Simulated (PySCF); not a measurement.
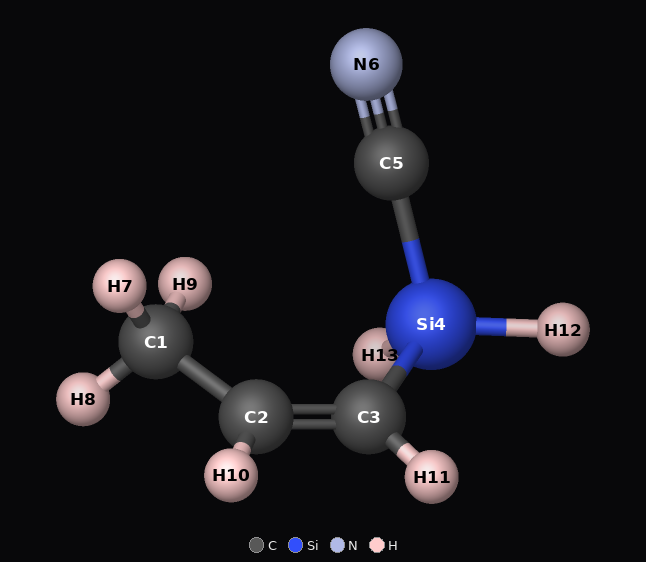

The geometry was computed by an optimisation with GFN2-xTB. No frequency run is at hand to confirm it as a minimum. Properties computed with B3LYP/pcJ-1 indirect spin-spin coupling, non-relativistic, gas phase (PySCF 2.14.0). Isotopes: 13C, 1H, 15N, 29Si.

Give the spin–spin coupling constants of these pairs, with the number of bonds between them: C3/Si4, Si4/H12, Si4/C5, C2/Si4, Si4/H11, Si4/N6, C1/Si4, Si4/H10, N6/H12.

```
    pair  bonds apart  J (Hz)
 C3, Si4            1   −77.0
Si4, H12            1  −243.0
 Si4, C5            1   −65.4
 C2, Si4            2    −0.8
Si4, H11            2   −13.6
 Si4, N6            2    −2.6
 C1, Si4            3    −8.0
Si4, H10            3   −19.6
 N6, H12            3    −1.1
```

The geometry is semi-empirical. Around Si such bond lengths and angles can be off by a tenth of an ångström or more and by several degrees, and values that hang on the shape move with them.

Cost: the B3LYP/pcJ-1 indirect spin-spin coupling run behind this (13 atoms in its input) took 78 s of wall time on one thread of Arm Neoverse N1, with a peak memory of 0.96 GiB. The host was shared, so the time is rough.
